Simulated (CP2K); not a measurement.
# C2H3O+ (SMILES CC#[O+]) at MP2/def2-TZVP

Aim: the energy change on altering one bond length of C2H3O+ at MP2/def2-TZVP, from 2 runs. 

The results are computed with CP2K 2026.2.

## Step 1: The molecule

The species is C2H3O+ (6 atoms), meant as a singlet with charge +1. As SMILES, `CC#[O+]`. The shape is that of a PBE0-D4/def2-TZVP optimisation.

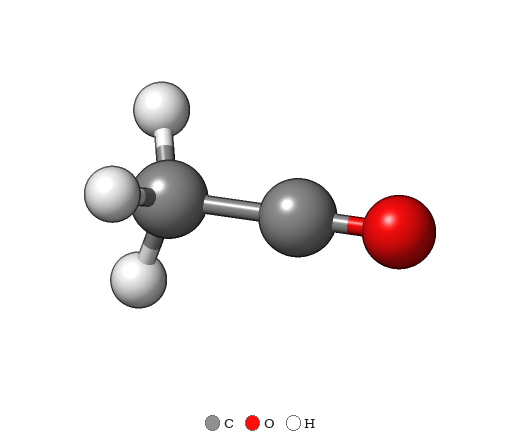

The structure, seen from a chosen angle (carbon grey, oxygen red, hydrogen white).

## Step 2: The energy at MP2/def2-TZVP

The input, job.inp:

```
&FORCE_EVAL
    METHOD Quickstep
    &DFT
        BASIS_SET_FILE_NAME ./def2_tzvp.basis
        POTENTIAL_FILE_NAME POTENTIAL
        CHARGE 1
        &QS
            METHOD GAPW
            EPS_DEFAULT 1.0E-10
        &END QS
        &MGRID
            CUTOFF 280
            REL_CUTOFF 50
            NGRIDS 4
        &END MGRID
        &POISSON
            PERIODIC NONE
            POISSON_SOLVER MULTIPOLE
        &END POISSON
        &SCF
            SCF_GUESS ATOMIC
            EPS_SCF 1.0E-06
            MAX_SCF 50
            &OT
                MINIMIZER DIIS
                PRECONDITIONER FULL_SINGLE_INVERSE
            &END OT
            &OUTER_SCF
                EPS_SCF 1.0E-06
                MAX_SCF 8
            &END OUTER_SCF
        &END SCF
        &XC
            &XC_FUNCTIONAL NONE
            &END XC_FUNCTIONAL
            &HF
                FRACTION 1
                &SCREENING
                    EPS_SCHWARZ 1.0E-10
                &END SCREENING
                &MEMORY
                    MAX_MEMORY 1050
                &END MEMORY
            &END HF
            &WF_CORRELATION
                &MP2
                    METHOD DIRECT_CANONICAL
                &END MP2
                MEMORY 900
            &END WF_CORRELATION
        &END XC
        &PRINT
            &MOMENTS
                PERIODIC F
                REFERENCE COM
                MAX_MOMENT 1
            &END MOMENTS
            &MO_CUBES
                NLUMO 1
                NHOMO -1
                WRITE_CUBE F
            &END MO_CUBES
            &LOWDIN ON
            &END LOWDIN
            &HIRSHFELD OFF
            &END HIRSHFELD
        &END PRINT
    &END DFT
    &SUBSYS
        &CELL
            ABC 9.7 9.6 9.1
            PERIODIC NONE
        &END CELL
        &COORD
            UNIT bohr
            C     -0.6077359     0.5827915    -0.3639613
            C      1.1672838    -1.1198517     0.6991987
            O      2.5585002    -2.4528645     1.5320010
            H     -0.1392728     0.8448966    -2.3682048
            H     -2.5021864    -0.2381055    -0.1577921
            H     -0.4764000     2.3833226     0.6585696
        &END COORD
        &TOPOLOGY
            &CENTER_COORDINATES
            &END CENTER_COORDINATES
        &END TOPOLOGY
        &KIND C
            BASIS_SET def2-TZVP
            POTENTIAL ALL
            LEBEDEV_GRID 194
            RADIAL_GRID 100
        &END KIND
        &KIND O
            BASIS_SET def2-TZVP
            POTENTIAL ALL
            LEBEDEV_GRID 194
            RADIAL_GRID 100
        &END KIND
        &KIND H
            BASIS_SET def2-TZVP
            POTENTIAL ALL
            LEBEDEV_GRID 194
            RADIAL_GRID 100
        &END KIND
    &END SUBSYS
&END FORCE_EVAL

&GLOBAL
    PROJECT job
    RUN_TYPE ENERGY
    PRINT_LEVEL MEDIUM
&END GLOBAL
```

On the command line:

```
$ OMP_NUM_THREADS=1 cp2k.psmp -i job.inp -o job.out
```

Output:

```text
CP2K| version string:                                       CP2K version 2026.2
[...]
 GLOBAL| Method name                                                        CP2K
[...]
 GLOBAL| Run type                                                         ENERGY
[...]
 DFT| Spin restricted Kohn-Sham (RKS) calculation                            RKS
 DFT| Multiplicity                                                             1
[...]
 DFT| Charge                                                                   1
[...]
 QS| Method:                                                                GAPW
[...]
 QS| Density cutoff [a.u.]:                                                140.0
[...]
 QS| Relative density cutoff [a.u.]:                                        25.0
[...]
                             - Atoms:                                          6
[...]
                             - Spherical basis functions:                    111
[...]
 Number of electrons:                                                         22
[...]
     1 OT DIIS     0.80E-01    6.0     0.56475800      -142.7622580925 -1.43E+02
[...]
    22 OT DIIS     0.80E-01    0.7     0.00000087      -152.1228595605 -2.75E-11
  *** SCF run converged in    22 steps ***
[...]
  Overlap energy of the core charge distribution:               0.00002406313103
  Self energy of the core charge distribution:               -135.36703534257913
  Core Hamiltonian energy:                                    -20.25441419244781
  Hartree energy:                                              44.24156183536921
  Exchange-correlation energy:                                  0.00000000000000
  Hartree-Fock Exchange energy:                               -19.35481879241397
[...]
                     Mulliken Population Analysis
 #  Atom  Element  Kind  Atomic population                           Net charge
       1     C        1          6.207349                             -0.207349
       2     C        1          5.575171                              0.424829
       3     O        2          7.962117                              0.037883
       4     H        3          0.752282                              0.247718
       5     H        3          0.751397                              0.248603
       6     H        3          0.751685                              0.248315
 # Total charge                             22.000000                  1.000000
[...]
  Dipole moment [Debye]
    X= -0.2334295E+01 Y=  0.2239689E+01 Z= -0.1403360E+01  Total=      3.5262667
[...]
 HOMO - LUMO gap [eV] :   19.290483
[...]
 ENERGY| Total FORCE_EVAL ( QS ) energy [hartree]           -152.700495760365072
[...]
```

Run time: 58 s. Hardware: 1 thread of Arm Neoverse V1, shared host; peak memory 0.56 GiB.

## Step 3: The distorted shape at the same level

The input, molecule.xyz:

```xyz
6

C     -0.332024     0.165496    -0.273756
C      0.607276    -0.735504     0.288844
O      1.343476    -1.440904     0.729544
H     -0.084124     0.304196    -1.334356
H     -1.334524    -0.268904    -0.164656
H     -0.252100     1.261200     0.348500
```

The input, run.inp:

```
&GLOBAL
  PROJECT run
  RUN_TYPE ENERGY
  PRINT_LEVEL MEDIUM
&END GLOBAL

&FORCE_EVAL
  METHOD QUICKSTEP
  &DFT
    BASIS_SET_FILE_NAME ./def2_tzvp.basis
    POTENTIAL_FILE_NAME POTENTIAL
    CHARGE 1
    &QS
      METHOD GAPW
      EPS_DEFAULT 1.0E-10
    &END QS
    &MGRID
      CUTOFF 280
      REL_CUTOFF 50
      NGRIDS 4
    &END MGRID
    &POISSON
      PERIODIC NONE
      POISSON_SOLVER MULTIPOLE
    &END POISSON
    &SCF
      SCF_GUESS ATOMIC
      EPS_SCF 1.0E-07
      MAX_SCF 80
      ADDED_MOS 3
      &DIAGONALIZATION
        ALGORITHM STANDARD
      &END DIAGONALIZATION
      &MIXING
        METHOD DIRECT_P_MIXING
        ALPHA 0.4
      &END MIXING
    &END SCF
    &XC
      &XC_FUNCTIONAL NONE
      &END XC_FUNCTIONAL
      &HF
        FRACTION 1
        &SCREENING
          EPS_SCHWARZ 1.0E-10
        &END SCREENING
        &MEMORY
          MAX_MEMORY 1050
        &END MEMORY
      &END HF
      &WF_CORRELATION
        &MP2
          METHOD DIRECT_CANONICAL
        &END MP2
        MEMORY 900
      &END WF_CORRELATION
    &END XC
    &PRINT
      &MOMENTS
        PERIODIC F
        REFERENCE COM
        MAX_MOMENT 1
      &END MOMENTS
      &MO ON
        ENERGIES T
        OCCUPATION_NUMBERS T
        NDIGITS 6
        &EACH
          QS_SCF 0
        &END EACH
        ADD_LAST NUMERIC
      &END MO
      &LOWDIN ON
      &END LOWDIN
      &HIRSHFELD OFF
      &END HIRSHFELD
    &END PRINT
  &END DFT
  &SUBSYS
    &CELL
      ABC 9.7 9.7 9.1
      PERIODIC NONE
    &END CELL
    &TOPOLOGY
      COORD_FILE_NAME molecule.xyz
      COORD_FILE_FORMAT XYZ
      &CENTER_COORDINATES
      &END CENTER_COORDINATES
    &END TOPOLOGY
    &KIND C
      BASIS_SET def2-TZVP
      POTENTIAL ALL
      LEBEDEV_GRID 194
      RADIAL_GRID 100
    &END KIND
    &KIND O
      BASIS_SET def2-TZVP
      POTENTIAL ALL
      LEBEDEV_GRID 194
      RADIAL_GRID 100
    &END KIND
    &KIND H
      BASIS_SET def2-TZVP
      POTENTIAL ALL
      LEBEDEV_GRID 194
      RADIAL_GRID 100
    &END KIND
  &END SUBSYS
&END FORCE_EVAL
```

On the command line:

```
$ OMP_NUM_THREADS=1 cp2k.psmp -i run.inp > run.out 2>&1
```

Output:

```text
CP2K| version string:                                       CP2K version 2026.2
[...]
 GLOBAL| Method name                                                        CP2K
[...]
 GLOBAL| Run type                                                         ENERGY
[...]
 DFT| Spin restricted Kohn-Sham (RKS) calculation                            RKS
 DFT| Multiplicity                                                             1
[...]
 DFT| Charge                                                                   1
[...]
 QS| Method:                                                                GAPW
[...]
 QS| Density cutoff [a.u.]:                                                140.0
[...]
 QS| Relative density cutoff [a.u.]:                                        25.0
[...]
                             - Atoms:                                          6
[...]
                             - Spherical basis functions:                    111
[...]
 Number of electrons:                                                         22
[...]
     1 P_Mix/Diag. 0.40E+00    6.0     0.30227349      -148.5003877566 -1.49E+02
[...]
    16 DIIS/Diag.  0.24E-06    0.6     0.00000005      -152.1079613780 -2.33E-12
  *** SCF run converged in    16 steps ***
[...]
  Overlap energy of the core charge distribution:               0.00002335604580
  Self energy of the core charge distribution:               -135.36703534257913
  Core Hamiltonian energy:                                    -20.39697229599477
  Hartree energy:                                              44.35686114407263
  Exchange-correlation energy:                                  0.00000000000000
  Hartree-Fock Exchange energy:                               -19.29922023500590
[...]
                     Mulliken Population Analysis
 #  Atom  Element  Kind  Atomic population                           Net charge
       1     C        1          6.258683                             -0.258683
       2     C        1          5.567456                              0.432544
       3     O        2          7.965559                              0.034441
       4     H        3          0.749313                              0.250687
       5     H        3          0.748381                              0.251619
       6     H        3          0.710609                              0.289391
 # Total charge                             22.000000                  1.000000
[...]
  Dipole moment [Debye]
    X= -0.2371191E+01 Y=  0.2423297E+01 Z= -0.1353290E+01  Total=      3.6505222
[...]
 ENERGY| Total FORCE_EVAL ( QS ) energy [hartree]           -152.687588634168236
[...]
```

Run time: 22 s. Hardware: 1 thread of Arm Neoverse V1, shared host; peak memory 0.56 GiB.

## Step 4: What came out

Level: MP2/def2-TZVP.

```
                                                         quantity          value
                                        first shape: total energy  -152.70050 Eh
                 first shape: HOMO energy (Hartree–Fock orbitals)      -22.98 eV
                 first shape: LUMO energy (Hartree–Fock orbitals)       -3.69 eV
               first shape: HOMO–LUMO gap (Hartree–Fock orbitals)       19.29 eV
                                  first shape: correlation energy     -577.6 mEh
                                    distorted shape: total energy  -152.68759 Eh
             distorted shape: HOMO energy (Hartree–Fock orbitals)      -22.05 eV
             distorted shape: LUMO energy (Hartree–Fock orbitals)       -3.88 eV
           distorted shape: HOMO–LUMO gap (Hartree–Fock orbitals)       18.18 eV
                              distorted shape: correlation energy     -579.6 mEh
energy change with the C1–H6 bond stretched from 1.098 to 1.263 Å       0.351 eV
```

What this shows: With the C1–H6 bond stretched from 1.098 to 1.263 Å the energy rises by 0.35 eV (33.9 kJ/mol). The first shape isn't relaxed at this level, so the change isn't measured from a minimum.
